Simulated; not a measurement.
# States layer by layer in three layers of 1T-PtTe₂

The density of states of three layers of 1T-PtTe₂, projected onto the atoms of each layer (PBE-D3(BJ), 12 × 12 k-points in the plane). Symbols along the top name the layers, the dashed line is the Fermi level. The brightest or darkest 1 % of values share one colour.

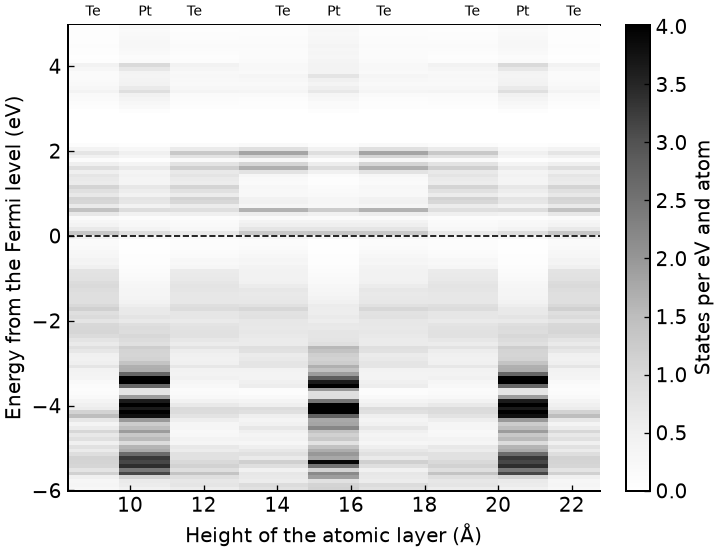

Within 1 eV of the Fermi level the Te layers at 9.0 and 22.1 Å have the most states, 0.58 per eV and atom, and the Pt layers at 10.4 and 20.7 Å the fewest, 0.31. Spin–orbit coupling is left out. The sheet is a model: the run doesn't tell whether it can be made.

Values given without a source come from calculations.

Run time: 77 s on 4 threads of Arm Neoverse V1, shared host (SCF, bands and DOS, PBE-D3(BJ), Te2Pt, 9 atoms, k-mesh 12×12×1, cutoff 420 eV).
